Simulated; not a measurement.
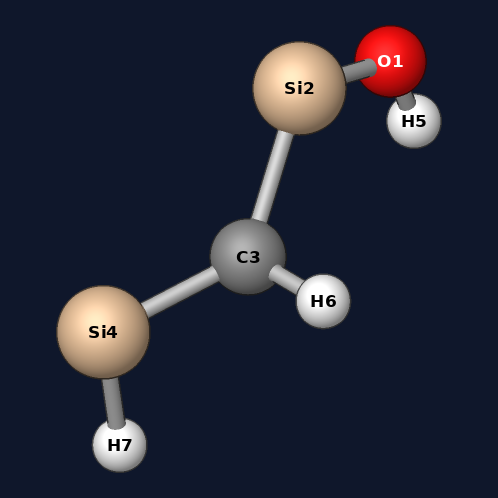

The questions are on Mulliken charges. Charge +1, singlet. The computed structure is the end point of a PBE-D4/def2-SVP optimisation. No frequency run is at hand to confirm it as a minimum. Method: RKS PBE-D4/def2-SVP.

**Which atom carries the highest charge (most positive or least negative)?**

Si2 (0.67 e).

**And the lowest?**

C3 (−0.43 e).

Give the Mulliken charges atom by atom.

```
atom  value (e)
  O1      −0.27
 Si2       0.67
  C3      −0.43
 Si4       0.51
  H5       0.24
  H6       0.19
  H7       0.09
```

Mulliken values depend strongly on the basis set and can even reverse the polarity of a bond.

The run behind this (7 atoms in its input) took 26 s of wall time on 2 threads of Arm Neoverse V1. The host was shared with other jobs. The program was a development build.
